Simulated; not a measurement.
A series of runs on TeWO (2H monolayer (Janus)).

The cell holds 3 atoms: 1 W, 1 O and 1 Te. Cell: a = 3.187 Å, b = 3.187 Å, c = 29.300 Å, α = 90.0°, β = 90.0°, γ = 120.0°. Vacuum lies along c.

```xyz
3
Lattice="3.1874 0.0000 0.0000 -1.5937 2.7604 0.0000 0.0000 0.0000 29.3000" Properties=species:S:1:pos:R:3
W     0.0000    1.8403   15.1012
O     1.5937    0.9201   16.1738
Te    1.5937    0.9201   13.1262
```

The structure was relaxed with PBE. The runs that relaxed it are not among those shown. Spin-orbit coupling is left out unless a run names it.

G0W0 on PBE, 6×6×1 mesh, PAW set soft_1 files, bands and screening cutoff raised together. Program: an electronic-structure code.

```tsv
run	1000 / bands	G0W0 gap (eV)
936 bands, 135 eV	1.068	1.275
517 bands, 90 eV	1.934	1.240
100 bands, 27 eV	10	1.401
```

Fit the values against 1000 / bands by a straight line and predict the withheld run, 250 bands, 54 eV (1000 / bands = 4). How good is the prediction?

Least squares: the means are x = 4.334 and y = 1.305 eV; Σ(x − x̄)(y − ȳ) = 0.7974 and Σ(x − x̄)² = 48.53, so the slope is 0.01643.

G0W0: 1.234 +0.01643 x eV, with an r.m.s. residual of 0.020 eV. It predicts 1.300 eV; the run gave 1.243 eV, a miss of −0.057 eV, 35 % of the range of the series. The form is too simple for this series.

With all rows in place the slope between neighbours lies between -0.04046 and +0.02636, so the series is no line and its intercept is not to be trusted.

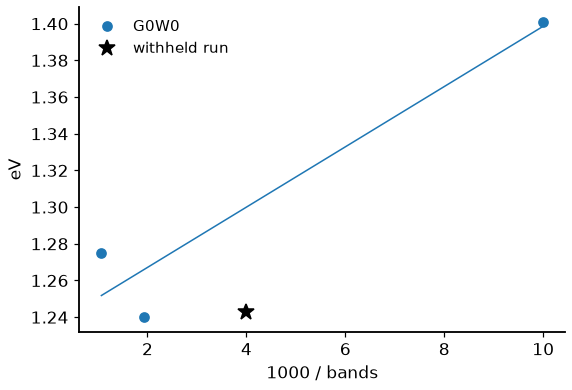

The fit and the withheld run.

Limits: not at the basis limit; coarse mesh for a sheet; no spin-orbit coupling.

[Paths, hosts, dates, memory and timing lines, banners, echoed tables and standing remarks are left out of the program output.]

Measured cost of this study's runs, whether or not they are used above (G0W0, PBE, TeWO, 3 atoms, k-mesh 6×6×1, cutoff 420 eV, contour deformation), all on 8 threads of Arm Neoverse V1, shared host:

| empty bands | screening cutoff | wall time |
| --- | --- | --- |
| 499 | 90 eV | 3.5 min |
| 232 | 54 eV | 42 s |
| 82 | 27 eV | 11 s |
| 918 | 135 eV | 16 min |

[Logs are printed without paths, hosts, clocks, repeated set-up lines and the standing remarks that a program may print on its own settings, such as how far it seeks lower states.]

[Runs of the session that timed out or met a known fault of the program may be left out.]

[Cells called generated may have been cut or substituted from an entry of the Crystallography Open Database or the Materials Project.]

[Hosts, paths, dates, database ids (printed as entryN), source tags and the programs' standing remarks are cut or masked in the printed files.]
